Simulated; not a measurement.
**MgBrF (1T monolayer (Janus)): the gap up the ladder of methods**

What gap does each level of theory give for MgBrF (1T monolayer (Janus)), and in what time?

Program: an electronic-structure code. Level of theory: density functionals, hybrids and G0W0, plane waves, PAW. Results are calculated unless marked as measured.

### 1. Starting point

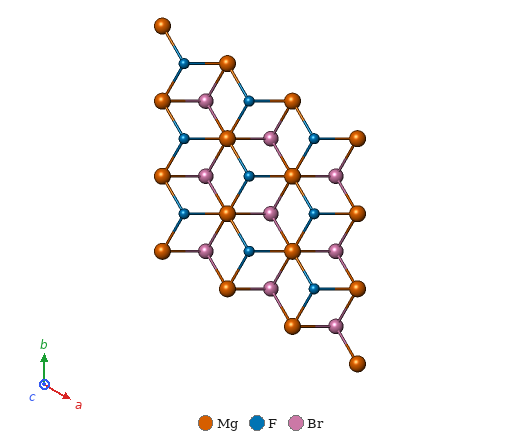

The cell as given, from above (magnesium orange, fluorine blue, bromine pink). 3×3×1 cells are drawn. Some periodic images of atoms are drawn too.

The cell holds 3 atoms: 1 Mg, 1 F and 1 Br. Its edges and angles: a = 3.414 Å, b = 3.414 Å, c = 28.000 Å, α = 90.0°, β = 90.0°, γ = 120.0°. Vacuum lies along c.

The structure was relaxed with LDA. The runs that relaxed it are not among those shown. The default PAW set here is soft_2. Its files were made with PBE. The Coulomb interaction is cut off across the vacuum.

### 2. LDA on the 6×6×1 mesh

Levels along a band path and on the mesh show where this functional puts the band edges.

This step: DFT, LDA, plane waves, PAW.

input.yaml reads:

```yaml
crystal:
  lattice:
    - [3.4137877791, 0.0, 0.0]
    - [-1.7068938896, 2.9564269398, 0.0]
    - [0.0, 0.0, 28.0]
  atoms:
    - { symbol: Mg, position: [0.0, 0.0, 0.5146408325] }
    - { symbol: F, position: [0.3333333333, 0.6666666667, 0.5432973803] }
    - { symbol: Br, position: [0.6666666667, 0.3333333333, 0.4567026197] }
  periodic: [true, true, false]
kpoints:
  mp_grid: { grid: [6, 6, 1] }
  band_path:
    path:
      - [0, 0, 0]
      - [0.5, 0, 0]
      - [0.3333333333333, 0.3333333333333, 0]
      - [0, 0, 0]
    npoints: 10
hamiltonian:
  xc: lda
scf:
  occupations: { method: fermi_dirac, width: 0.02 }
  n_extra_bands: 5
output:
  eigenvalues: true
  write_density: true
  write_potential: true
  elf: true
  volumetric_format: npy
```

The run is started by

```sh
$ dft run input.yaml --threads 4 --pin off --max-ram 13824MiB --backend cpu --events-out ev --progress --plain --runs-dir out
```

Numbers of over 12 decimals in the logs are rounded to 6 here.

The program printed:

```text
scf.n_extra_bands = 5 over 12 filled bands (N_el = 24.0): the run solves 17 bands
Engine: dft, aarch64-unknown-linux-gnu
Pseudopotentials: kind: paw
Pseudopotential: Mg, paw, valence charge 10, recommended cutoff 420 eV (normal), Mg.paw
Pseudopotential: F, paw, valence charge 7, recommended cutoff 420 eV (normal), F.paw
Pseudopotential: Br, paw, valence charge 7, recommended cutoff 420 eV (normal), Br.paw
Functional definition: SPW92
  exchange = slater_x
  correlation = pw_c
Crystal: 3 atoms, lattice volume = 282.593 Å³
Basis set: ecut = 420 eV, 5517 PW (Γ)
Bands: 17, of which v1, the nominal top of the filled ones, is band 12 counted from 1 (11 counted from 0)
Symmetry: 6 space group operations
Space group: P3m1 (ITA 156), of the structure as read, at distance tolerance 6.6e-5 Å
k-points: 7 of 36 (time reversal used)
Non-local potential: Mg, projectors of the file, l = 0: 3, l = 1: 2, l = 2: 1
Non-local potential: F, projectors of the file, l = 0: 2, l = 1: 2, l = 2: 1
Non-local potential: Br, projectors of the file, l = 0: 2, l = 1: 2, l = 2: 2
PAW form: soft (Blöchl's): semilocal exchange-correlation on the pseudo side does not see the compensation charge
PAW frozen core: Mg, regenerated for the run's functional, and the local potential with it (the file was generated under x = pbe(κ = 0.804, μ = 0.219515), c = pbe(β = 0.066725))
PAW frozen core: F, regenerated for the run's functional, and the local potential with it (the file was generated under x = pbe(κ = 0.804, μ = 0.219515), c = pbe(β = 0.066725))
PAW frozen core: Br, regenerated for the run's functional, and the local potential with it (the file was generated under x = pbe(κ = 0.804, μ = 0.219515), c = pbe(β = 0.066725))
PAW one-centre angular grid: Mg, 110 points (default); XC on 64 Gauss nodes
PAW one-centre angular grid: F, 110 points (default); XC on 64 Gauss nodes
PAW one-centre angular grid: Br, 110 points (default); XC on 64 Gauss nodes
Initial density: superposition of atomic densities (neutral atoms: chi_scale 0, normalization atom), corrected by the library's trained network
Initial wavefunctions: pseudopotential atomic-orbital guess
Functional: x = slater, c = lda
SCF iter   1: F=—  HF=-5393.281145 eV  |F-HF|=—  |Δ(HF+E_count)|=         —  Δρ=4.72e-3  dr2=5.14e-2  ethr=1.77e-3  ⟨swp⟩=12.7  Hψ=1032  notcnv=0
preconditioner: auto → none  [insulator: Δε(μ)=2.258 eV  Ē_g=11.846 eV  σ=0.020 eV  W_gap=1.00  n_scr=16 (ndim 8)  ℏωp=8.3 eV  f_vac=0.790  D(μ)=0.00/eV (n_scr^D=0)  ε∞_Penn≈1.5]
SCF iter   2: F=—  HF=-5393.265450 eV  |F-HF|=—  |Δ(HF+E_count)|=   1.57e-2  Δρ=2.33e-3  dr2=9.65e-3  ethr=2.14e-4  ⟨swp⟩=3.7  Hψ=317  notcnv=0  defer=7
SCF iter   3: F=—  HF=-5393.262896 eV  |F-HF|=—  |Δ(HF+E_count)|=   2.55e-3  Δρ=6.47e-4  dr2=1.20e-3  ethr=4.02e-5  ⟨swp⟩=3.1  Hψ=230  notcnv=0  defer=7
SCF iter   4: F=—  HF=-5393.262859 eV  |F-HF|=—  |Δ(HF+E_count)|=   3.67e-5  Δρ=3.12e-4  dr2=5.79e-4  ethr=5.00e-6  ⟨swp⟩=3.7  Hψ=262  notcnv=0  defer=7
SCF iter   5: F=—  HF=-5393.262776 eV  |F-HF|=—  |Δ(HF+E_count)|=   8.29e-5  Δρ=1.26e-4  dr2=2.09e-5  ethr=2.41e-6  ⟨swp⟩=2.7  Hψ=188  notcnv=0  defer=7
SCF iter   6: F=—  HF=-5393.262794 eV  |F-HF|=—  |Δ(HF+E_count)|=   1.82e-5  Δρ=2.56e-5  dr2=1.82e-6  ethr=8.70e-8  ⟨swp⟩=3.4  Hψ=252  notcnv=0  defer=7
iter 7 met the thresholds in force, and the SCF goes on: an eigenvalue changes by 17.50 meV, over its tolerance of 10.00 meV (output.eigenvalues, Limitations)
SCF iter   7: F=-5393.262800 eV  HF=-5393.262800 eV  |F-HF|=3.52e-7  |Δ(HF+E_count)|=   5.71e-6  Δρ=5.07e-6  dr2=3.86e-8  ethr=4.17e-10  ⟨swp⟩=12.7  Hψ=678  notcnv=0
SCF iter   8: F=-5393.262800 eV  HF=-5393.262800 eV  |F-HF|=5.90e-9  |Δ(HF+E_count)|=   3.66e-7  Δρ=1.73e-6  dr2=4.27e-9  ethr=1.61e-10  ⟨swp⟩=6.0  Hψ=522  notcnv=0
SCF 1 converged in 8 iterations: F = -5393.262800 eV  dr2 = 4.27e-9
[...]
NSCF: frozen V_eff on 31 k-points
WARN: The output density's exchange-correlation potential varies sharply where the density is thin. Do not read a vacuum level from v_tot or v_xc, or from such a field of the output density. On a cell that repeats whose density bears no net charge and no dipole along the vacuum's axis use v_es (v_loc + v_h of the components); under efield.dipole_correction with no amplitude use v_es + v_field, which holds any externa [...]
SCF converged after 8 iterations
an eigenvalue changed by more than its tolerance at an iteration that met the thresholds in force, so the SCF went on 1 time: the last check found none over its tolerance
Free energy (F): -5393.262800 eV
Harris-Foulkes:  -5393.262800 eV  (|F-HF|=5.90e-9)
Internal energy: -5393.262800 eV  (E = F + TS)
E sigma→0 (E₀):  -5393.262800 eV
Fermi energy:    -4.467919 eV
--- Per-component energies (eV) ---
  E_band       = -659.188159
  E_kinetic    = 418.663457
  E_local      = -32307.597239  (includes V_loc(G=0)·N_el)
  E_nonlocal   = 243.959061
  E_hartree    = 15669.780099
  E_xc         = -369.810327
  E_vxc        = -245.515051  (∫ρ·V_xc dr)
  E_paw        = -2619.676731  (= ΣΔE_a)
  E_vpaw       = -108.260306  (= ΣTr[D̂ρ^β])
  E_aug_tail   = 0.002044  (compensation charges beyond the density's cutoff)
  E_ewald      = 13570.946594
  E_core_change = 0.470242  (= ΣΔE_core)
  E_smearing   = -0.000000  (= −TS)
  E_closure    = 0.000000  (closes the sum)
  Σ components = -5393.262800   (vs F -5393.262800, Δ=0.00e0)
--- Band table (eV; the first three rows and the last of 7) ---
  k-point 0: bands = [... 8 lower, -10.9397, -8.6637, -5.7323, -5.7323, -3.2174, -0.7768 (-0.8476°?), -0.1301, 0.4075, ... 1 higher]
  k-point 1: bands = [... 8 lower, -10.9925, -8.4123, -7.1386, -6.0261, -2.5925, -0.2894 (-0.3647°?), 0.3599, 0.8801, ... 1 higher]
  k-point 2: bands = [... 8 lower, -11.0068, -9.0085, -7.9740, -6.5309, -1.1729, 0.7185 (0.7180°), 1.0908, 1.4845, ... 1 higher]
  k-point 6: bands = [... 8 lower, -10.9360, -9.1460, -8.6031, -7.6205, 0.6557, 1.5370, 1.8099, 2.2826, ... 1 higher]
  ° read free of the cell's end (the report's vacuum.weakly_bound_levels)
  °? not known for the slab's own: over its row's bound_up_to_ev there, or no deeper under its free states than its continued_xc_part_ev in size
```

Run time: 3 s. Hardware: 4 threads of Arm Neoverse V1, shared host; peak memory 0.45 GiB; 11 s of CPU time.

Numbers from this step:

| Property | Result |
| --- | --- |
| filled bands | 12 |
| gap | 2.515 eV |
| valence top at | Γ |
| conduction bottom at | Γ |
| least direct gap | 2.515 eV |
| cell height | 28.00 Å |
| thickness between outer atoms | 2.425 Å |
| ionisation potential (top face) | 4.921 eV |
| electron affinity (top face) | 2.406 eV |

Over mesh and path the gap is 2.515 eV, direct, at k = Γ. The program's warnings for this run: xc potential rough in thin density.

### 3. LDA+SOC on the 9×9×1 mesh

This run has two-component orbitals with spin-orbit coupling.

This step: DFT, LDA with spin-orbit coupling, plane waves, PAW.

Changes to input.yaml since step 2:

```diff
@@ -11,3 +11,3 @@
 kpoints:
-  mp_grid: { grid: [6, 6, 1] }
+  mp_grid: { grid: [9, 9, 1] }
   band_path:
@@ -22,4 +22,7 @@
 scf:
-  occupations: { method: fermi_dirac, width: 0.02 }
-  n_extra_bands: 5
+  occupations: { method: fixed }
+  n_extra_bands: 10
+magnetization:
+  noncollinear: true
+  spin_orbit: true
 output:
```

The program printed:

```text
[...]
non-collinear run that drives no moment, with spin-orbit: no starting moment large enough to seed its density (crystal.atoms[].spin), no starting occupations that ask for one, no magnetisation constraint and no magnetic field, so the semilocal B_xc is pinned to zero
Crystal: 3 atoms, lattice volume = 282.593 Å³
Basis set: ecut = 420 eV, 5517 PW (Γ)
Bands: 34, of which v1, the nominal top of the filled ones, is band 24 counted from 1 (23 counted from 0)
Symmetry: 6 space group operations + 6 with time reversal
[...]
k-points: 12 of 81 (time reversal used)
Projection manifold: j_resolved (fully-relativistic pseudo-atomic orbitals)
[...]
site 0: m = (+0.0000, +0.0000, +0.0000) μB, |m| = 0.0000 μB  (R = 0.88 Å)
  site 1: m = (+0.0000, +0.0000, +0.0000) μB, |m| = 0.0000 μB  (R = 0.88 Å)
  site 2: m = (+0.0000, +0.0000, +0.0000) μB, |m| = 0.0000 μB  (R = 1.05 Å)
Free energy (F): -5393.650124 eV
[...]
Internal energy: -5393.650124 eV  (E = F + TS)
E sigma→0 (E₀):  -5393.650124 eV
Fermi energy:    -5.536095 eV
[...]
--- Band table (eV; the first three rows and the last of 12) ---
  k-point 0: bands = [... 20 lower, -5.9367, -5.9367, -5.5361, -5.5361, -3.2145, -3.2145, -0.7760 (-0.8462°?), -0.7760 (-0.8462°?), ... 6 higher]
  k-point 1: bands = [... 20 lower, -6.5341, -6.4908, -5.8303, -5.8213, -2.9325, -2.9067, -0.5567 (-0.6304°?), -0.5542 (-0.6291°?), ... 6 higher]
  k-point 2: bands = [... 20 lower, -7.8405, -7.8047, -6.1900, -6.1846, -2.1857, -2.1581, 0.0746 (0.0051°?), 0.0784 (0.0070°?), ... 6 higher]
  k-point 11: bands = [... 20 lower, -8.7602, -8.4896, -7.6065, -7.5975, 0.6443, 0.6647, 1.5319, 1.5404, ... 6 higher]
  ° read free of the cell's end (the report's vacuum.weakly_bound_levels)
[...]
[key lines of the parts left out:]
SCF converged after 9 iterations
Magnetization: |M| = 0.0000 μB,  M = (+0.0000, +0.0000, +0.0000) μB
```

Wall time 21 s (4 threads); peak memory 1.1 GiB.

Numbers from this step:

```yaml
filled_bands: 24
gap: 2.322 eV
valence_top_at: Γ
conduction_bottom_at: Γ
least_direct_gap: 2.322 eV
cell_height: 28.00 Å
thickness_between_outer_atoms: 2.425 Å
ionisation_potential_top_face: 4.728 eV
electron_affinity_top_face: 2.406 eV
```

Over mesh and path the gap is 2.322 eV, direct, at k = Γ. LDA+SOC against LDA: 2.322 − 2.515 = −0.193 eV. The runs also differ in mesh (6×6×1 and 9×9×1), so how much of this comes from spin-orbit coupling alone is not known. The program's warnings for this run: xc potential rough in thin density.

### 4. HSE06 on the 6×6×1 mesh

HSE06 mixes in a quarter of exact exchange at short range.

This step: DFT, HSE06, plane waves, PAW.

input.yaml reads:

```yaml
crystal:
  lattice:
    - [3.4137877791, 0.0, 0.0]
    - [-1.7068938896, 2.9564269398, 0.0]
    - [0.0, 0.0, 28.0]
  atoms:
    - { symbol: Mg, position: [0.0, 0.0, 0.5146408325] }
    - { symbol: F, position: [0.3333333333, 0.6666666667, 0.5432973803] }
    - { symbol: Br, position: [0.6666666667, 0.3333333333, 0.4567026197] }
  periodic: [true, true, false]
kpoints:
  mp_grid: { grid: [6, 6, 1] }
  band_path:
    path: [[0.0, 0.0, 0.0], [0.5, 0.0, 0.0], [0.3333333333, 0.3333333333, 0.0]]
    npoints: 1
hamiltonian:
  xc: hse06
scf:
  occupations: { method: fixed }
  n_extra_bands: 5
  convergence: { dr2_threshold: 1.0e-10 }
output:
  eigenvalues: true
```

The program printed:

```text
[...]
davidson cushion auto → on  (no smearing: the cushion is to keep the highest requested band from converging to the state above it; pin scf.eigensolver.cushion to override)
Crystal: 3 atoms, lattice volume = 282.593 Å³
Basis set: ecut = 420 eV, 5517 PW (Γ)
Bands: 17, of which v1, the nominal top of the filled ones, is band 12 counted from 1 (11 counted from 0)
Symmetry: 6 space group operations
[...]
k-points: 7 of 36 (time reversal used)
[...]
k-point 0: bands = [... 8 lower, -12.2444, -9.3534, -6.2159, -6.2159, -2.4500, -0.7624, 0.0129, 0.6591, ... 1 higher]
  k-point 1: bands = [... 8 lower, -12.2970, -9.0935, -7.6723, -6.5286, -1.8432, -0.2643, 0.5049, 1.1056, ... 1 higher]
  k-point 2: bands = [... 8 lower, -12.3344, -9.7428, -8.6099, -7.0710, -0.3730, 1.1546, 1.6266, 1.8829, ... 1 higher]
  k-point 6: bands = [... 8 lower, -12.2731, -9.8686, -9.3289, -8.2248, 1.7799, 2.5385, 2.7832, 3.0980, ... 1 higher]
  the weakly bound empty levels are not read free of the cell's end (exact_exchange)
[key lines of the parts left out:]
Free energy (F): -5521.496071 eV
Fermi energy:    -6.215948 eV
```

Elapsed: 50 s, on 4 threads; peak memory 3.1 GiB.

Numbers from this step:

```yaml
gap: 3.766 eV
valence_top_at: Γ
conduction_bottom_at: Γ
least_direct_gap: 3.766 eV
ionisation_potential_top_face: 5.289 eV
electron_affinity_top_face: 1.523 eV
exact_exchange_fraction: 0.25
```

Over mesh and listed points the gap is 3.766 eV, direct, at k = Γ. HSE06 against LDA: 3.766 − 2.515 = +1.251 eV, with the same mesh, files and cutoff, and both edges at the same k points.

### 5. PBE0 on the 6×6×1 mesh

PBE0 mixes in a quarter of exact exchange at all distances.

This step: DFT, PBE0, plane waves, PAW.

Changes to input.yaml since step 4:

```diff
@@ -16,3 +16,3 @@
 hamiltonian:
-  xc: hse06
+  xc: pbe0
 scf:
@@ -20,3 +20,2 @@
   n_extra_bands: 5
-  convergence: { dr2_threshold: 1.0e-10 }
 output:
```

The program printed:

```text
[...]
Crystal: 3 atoms, lattice volume = 282.593 Å³
Basis set: ecut = 420 eV, 5517 PW (Γ)
Bands: 17, of which v1, the nominal top of the filled ones, is band 12 counted from 1 (11 counted from 0)
Symmetry: 6 space group operations
[...]
k-points: 7 of 36 (time reversal used)
[...]
SCF iter   1: F=—  HF=-5519.347413 eV  |F-HF|=—  |Δ(HF+E_count)|=         —  Δρ=1.17e-3  dr2=1.76e-2  ethr=1.77e-3  ⟨swp⟩=14.6  Hψ=788  notcnv=0
[...]
k-point 0: bands = [... 8 lower, -12.6611, -9.7581, -6.5905, -6.5905, -2.1116, -0.6816, 0.1631, 0.8278, ... 1 higher]
  k-point 1: bands = [... 8 lower, -12.7143, -9.4957, -8.0651, -6.9063, -1.5067, -0.1831, 0.6621, 1.2789, ... 1 higher]
  k-point 2: bands = [... 8 lower, -12.7580, -10.1550, -9.0069, -7.4532, -0.0342, 1.2479, 1.9487, 2.0784, ... 1 higher]
  k-point 6: bands = [... 8 lower, -12.6968, -10.2806, -9.7390, -8.6169, 2.1614, 2.9016, 3.1523, 3.4500, ... 1 higher]
  the weakly bound empty levels are not read free of the cell's end (exact_exchange)
[key lines of the parts left out:]
Free energy (F): -5521.678920 eV
Fermi energy:    -6.590472 eV
```

Wall time 54 s (4 threads); peak memory 3.1 GiB.

Numbers from this step:

```yaml
gap: 4.479 eV
valence_top_at: Γ
conduction_bottom_at: Γ
least_direct_gap: 4.479 eV
ionisation_potential_top_face: 5.661 eV
electron_affinity_top_face: 1.182 eV
exact_exchange_fraction: 0.25
```

Over mesh and listed points the gap is 4.479 eV, direct, at k = Γ. PBE0 against HSE06: 4.479 − 3.766 = +0.713 eV, with the same mesh, files and cutoff, and both edges at the same k points.

### 6. G0W0@LDA, 6×6×1 mesh, 375 empty bands, screening to 70 eV

G0W0 replaces the xc potential by a self-energy built once from the orbitals of the start. Levels are corrected in the window of bands that the input names, at points of the mesh.

This step: G0W0 on LDA, plane waves, PAW.

Changes to input.yaml since step 5:

```diff
@@ -12,11 +12,12 @@
   mp_grid: { grid: [6, 6, 1] }
-  band_path:
-    path: [[0.0, 0.0, 0.0], [0.5, 0.0, 0.0], [0.3333333333, 0.3333333333, 0.0]]
-    npoints: 1
 hamiltonian:
-  xc: pbe0
+  xc: lda
 scf:
   occupations: { method: fixed }
-  n_extra_bands: 5
-output:
-  eigenvalues: true
+  convergence: { dr2_threshold: 1.0e-10 }
+gw:
+  n_empty_bands: 375
+  ecut_chi: 70.0
+  qp_bands: [v2, c2]
+  qp_kpoints: band_edges
+  screening: { model: contour_deformation }
```

The program printed:

```text
[...]
Crystal: 3 atoms, lattice volume = 282.593 Å³
Basis set: ecut = 420 eV, 5517 PW (Γ)
Bands: 16, of which v1, the nominal top of the filled ones, is band 12 counted from 1 (11 counted from 0)
Symmetry: 6 space group operations
[...]
k-points: 7 of 36 (time reversal used)
[...]
1    14     -0.2905    -0.9618    -0.7011    -2.0124  0.9551     0.0591     0.0590  root
[...]
5    11     -7.7477   -20.2565     2.1693   -16.3874  0.8148    -9.4916    -9.4475  root
     5    12     -7.5464   -19.8325     2.1770   -16.0153  0.8111    -9.2325    -9.1866  root
     5    13     -0.1599    -6.5765    -2.8527   -11.4080  0.8605     1.8753     1.8188  root
     5    14      0.9674    -5.4030    -2.8176   -10.0016  0.8610     2.7884     2.7485  root
[key lines of the parts left out:]
SCF converged after 10 iterations
Free energy (F): -5393.262800 eV
Fermi energy:    -5.732340 eV
```

The job ended after 2.2 min (4 threads; peak memory 3.1 GiB; 8.3 min of CPU time).

This step gave:

| Property | Result |
| --- | --- |
| bands summed | 387 |
| plane waves in the screening matrix | 381 |
| G0W0 gap over the corrected points | 5.604 eV |
| k of the valence top | 0, 0, 0 |
| k of the conduction bottom | 0, 0, 0 |
| starting gap on the mesh | 2.515 eV |
| Z at the valence top | 0.8258 |
| Z at the conduction bottom | 0.8819 |
| least direct G0W0 gap over the corrected points | 5.604 eV |

Over 5 of 7 irreducible mesh points the G0W0 gap is 5.604 eV, direct, at k = Γ. The LDA gap of this run on the mesh is 2.515 eV. The two states that bound the G0W0 gap lie that far apart at the start, so the correction of the gap is 5.604 − 2.515 = +3.089 eV.

[end of part 1 of 2]

[Paths, hosts, dates, memory and timing lines, banners, echoed tables and standing remarks are left out of the program output.]

[Logs are printed without paths, hosts, clocks, repeated set-up lines and the standing remarks that a program may print on its own settings, such as how far it seeks lower states.]

[Runs of the session that timed out or met a known fault of the program may be left out.]

[Cells called generated may have been cut or substituted from an entry of the Crystallography Open Database or the Materials Project.]

[Hosts, paths, dates, database ids (printed as entryN), source tags and the programs' standing remarks are cut or masked in the printed files.]
